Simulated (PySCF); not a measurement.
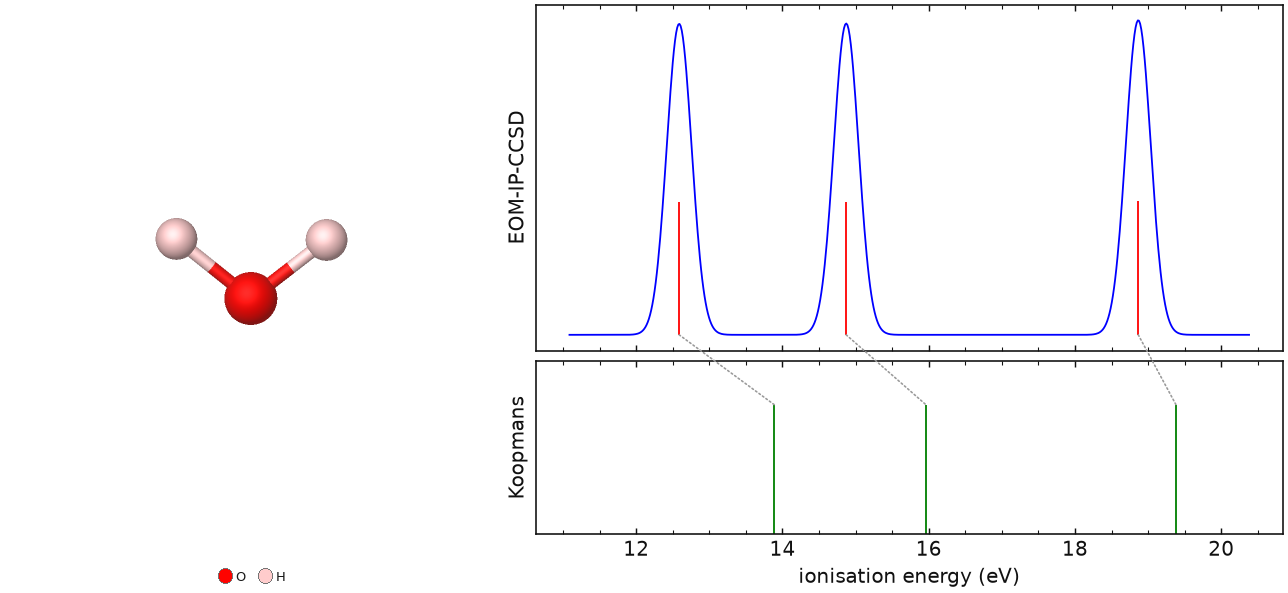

Valence photoelectron lines of H₂O, SMILES O: vertical EOM-IP-CCSD/aug-cc-pVTZ (frozen core, PySCF, at a PBE0-D3(BJ)/def2-SVP geometry (no frequency check); 3 lines, one for each of the 3 highest orbitals, so a line of a deeper orbital can be missing among them) above, Hartree-Fock orbital energies with the sign turned below, non-relativistic; dotted lines join each line to its leading orbital. Stick heights are one-hole weights (summed over degenerate lines), not cross-sections; Gaussian width 0.40 eV.

**Do correlation and relaxation change the order of the lines?**

Not among these holes, which come in the order of the orbitals, HOMO, HOMO−1, HOMO−2.

**What is the first vertical ionisation energy, and how far is Koopmans' value off?**

12.59 eV from the HOMO; Koopmans gives 13.89 eV, 1.30 eV too high.

Cost: the PySCF run behind this (3 atoms in its input) took 60 s (wall time) on one thread (processor not recorded).
